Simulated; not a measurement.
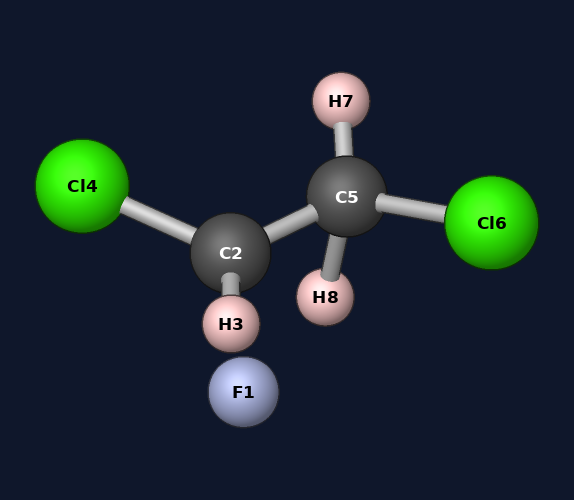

The questions are on Mulliken charges. Computed geometry: PBE0-D4/def2-TZVP saddle-point search. Method: RKS PBE0-D4/def2-TZVP.

**Which atom carries the highest charge (most positive or least negative)?**

H8 (0.32 e).

**And the lowest?**

F1 (−0.42 e).

Give the Mulliken charges atom by atom.

| atom | value (e) |
| --- | --- |
| F1 | −0.42 |
| C2 | 0.09 |
| H3 | 0.19 |
| Cl4 | 0.02 |
| C5 | −0.27 |
| Cl6 | −0.10 |
| H7 | 0.17 |
| H8 | 0.32 |

Mulliken values depend strongly on the basis set and can even reverse the polarity of a bond.

The run behind this (8 atoms in its input) took 63 s of wall time on 4 threads (processor not recorded). The program was a development build.
